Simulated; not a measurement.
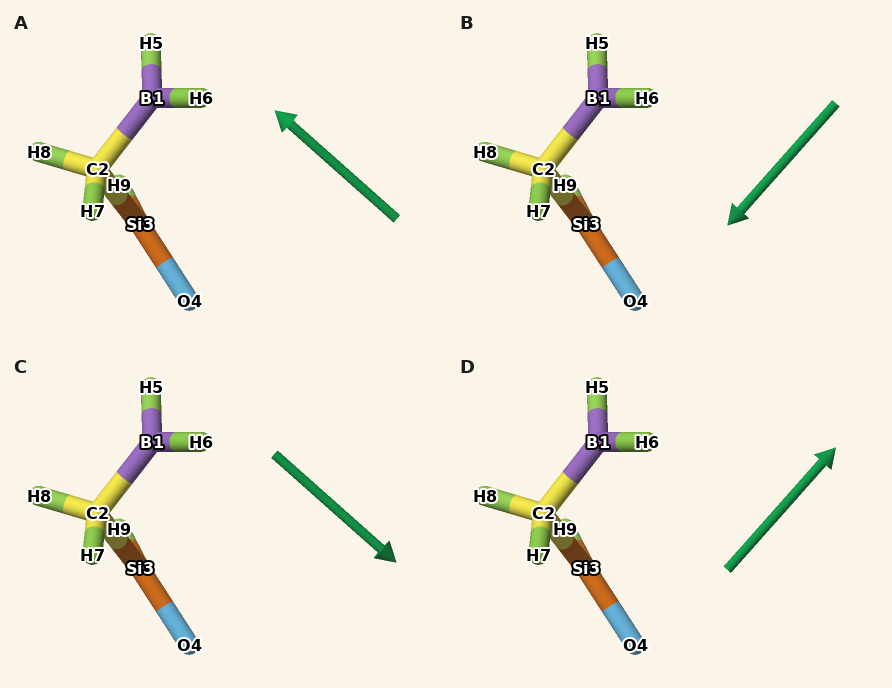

The same molecule four times, each with an arrow. The computed structure is the end point of a PBE-D4/def2-SVP optimisation. No frequency run is at hand to confirm it as a minimum. Method: RKS PBE-D4/def2-SVP.

Which arrow points along the dipole moment, from the negative to the positive end?

Answer. A. The dipole moment is 3.34 D; it points from the side of O4 to the side of H8 (the outermost atoms at the two ends).

The run behind this (9 atoms in its input) took 29 s (wall time) on 2 threads of Arm Neoverse V2. The host was shared, so the time is rough. The program was a development build.
